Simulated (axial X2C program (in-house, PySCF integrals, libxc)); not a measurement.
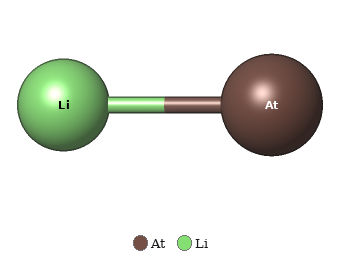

Figure 1. The molecule at the reference distance of 2.496 Å.

# Relativistic diatomic calculation for AtLi

- system: AtLi, single determinant with M_S = 0 and |Λ| = 0.
- method: PBE0, spin-free X2C-1e, At dyall-cv3z, Li dyall-cv3z (cores contracted) (axial X2C program (in-house, PySCF integrals, libxc))

### The input
```
{"zs": [85, 3], "q": 0, "bas": ["dyall-cv3z", "dyall-cv3z"], "levels": ["PBE0", "HF", "B97-3"], "cc": true, "r0": 2.8, "thr": -1.0, "nmax": 90, "npts": 10, "nst": 2, "ntry": 6}
```

The line is the task of a batch: nuclear charges, charge, bases, the levels to run, a first guess of the distance and further settings. This report covers PBE0 without spin-orbit coupling. The log is that of the reference distance 2.496 Å, started from orbitals converged before.

Hardware: 1 thread of Arm Neoverse N1, 16 GiB of memory available, shared host.

The run was one of a batch that the task file lists, launched with:
```bash
python <driver script> task.json out
```

### Log
```
spin-free X2C-1e  PBE0
basis functions 189  fitting functions 1005  grid points 5085
iter        total energy     max residual
   1     -22881.254561613     3.18e-05
   2     -22881.254561613     3.45e-05
   3     -22881.254561621     2.47e-06
converged
one-electron -31344.20382429  Coulomb 8831.78115952  exact exchange -104.15245847  xc functional -318.74201401  nuclear repulsion 54.06257563
```

### The points of the curve

```csv
R (Å),E (hartree),"dipole (D; origin at the first atom, positive when the second is positive)",highest filled (eV),lowest empty (eV)
2.171,−22881.241476,5.94,−6.42,−1.37
2.271,−22881.249371,6.29,−6.30,−1.42
2.346,−22881.252669,6.56,−6.22,−1.47
2.421,−22881.254299,6.84,−6.14,−1.52
2.496,−22881.254562,7.13,−6.06,−1.57
2.583,−22881.253556,7.47,−5.98,−1.64
2.671,−22881.251492,7.82,−5.90,−1.72
2.783,−22881.247677,8.29,−5.80,−1.81
2.920,−22881.241894,8.87,−5.69,−1.94
3.120,−22881.232275,9.73,−5.54,−2.13
```

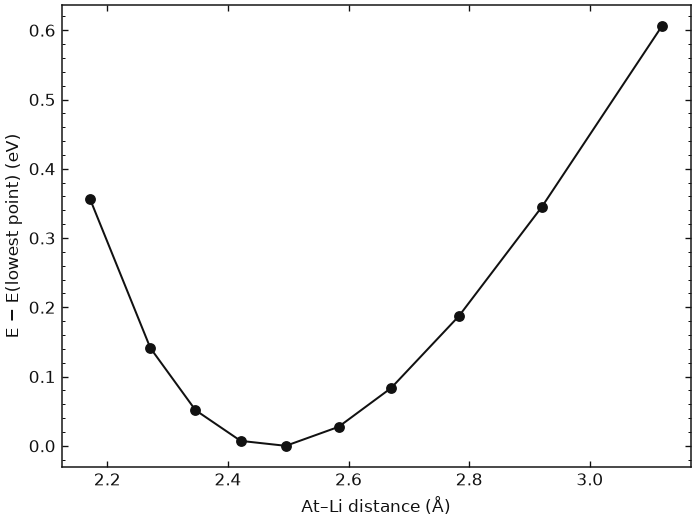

Figure 2. Energy at 10 bond lengths, for one set of occupations held fixed; the line joins the points. A polynomial of degree 6 through 9 points gives rₑ = 2.475 Å, ωₑ = 467.2 cm⁻¹, ωₑxₑ = 2.5 cm⁻¹ and Bₑ = 0.4052 cm⁻¹. The minimum lies 3.40 eV below At + Li, each computed as one determinant at the same level.

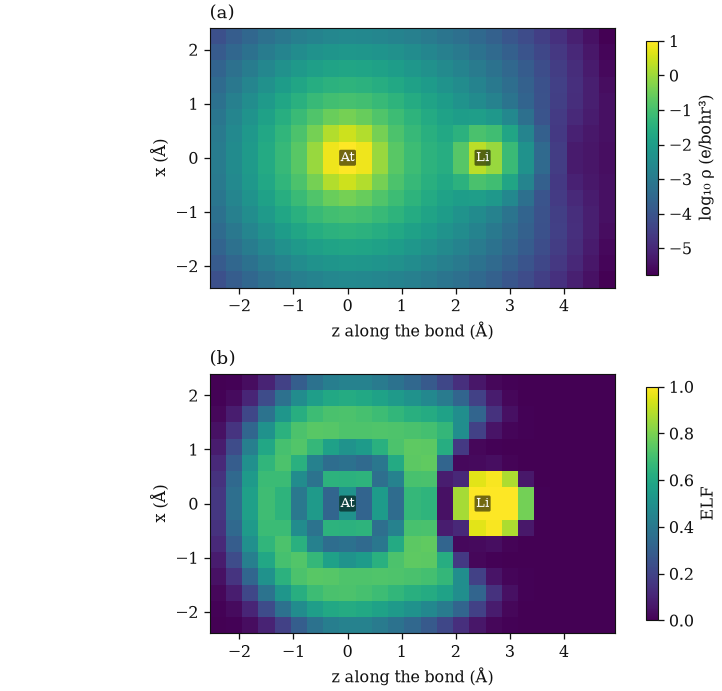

Figure 3. (a) electron density on a logarithmic scale; (b) electron localisation function, in a plane that holds the axis, at 2.50 Å, on points 0.3 Å apart (one half computed, the other mirrored); the structure near the nuclei is finer than these points.

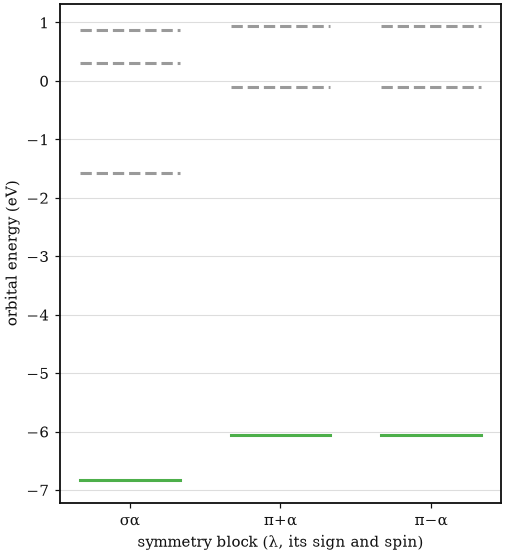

Figure 4. Orbital energies near the frontier at 2.50 Å, filled (solid) and empty (dashed); a label such as π−α means λ = −1 and α spin, and the β levels equal the α ones. The highest filled orbital (π−α; 89 % At p, 6 % Li p) lies at −6.06 eV, the lowest empty one (σα; 72 % Li s, 24 % Li p) at −1.57 eV.

### Results in brief

```
                 quantity                 value
                  outcome             converged
           bond length rₑ               2.475 Å
                       ωₑ            467.2 cm⁻¹
    energy at the minimum  −22881.25460 hartree
depth below the fragments               3.40 eV
                wall time                 7.4 s
              peak memory              0.48 GiB
```
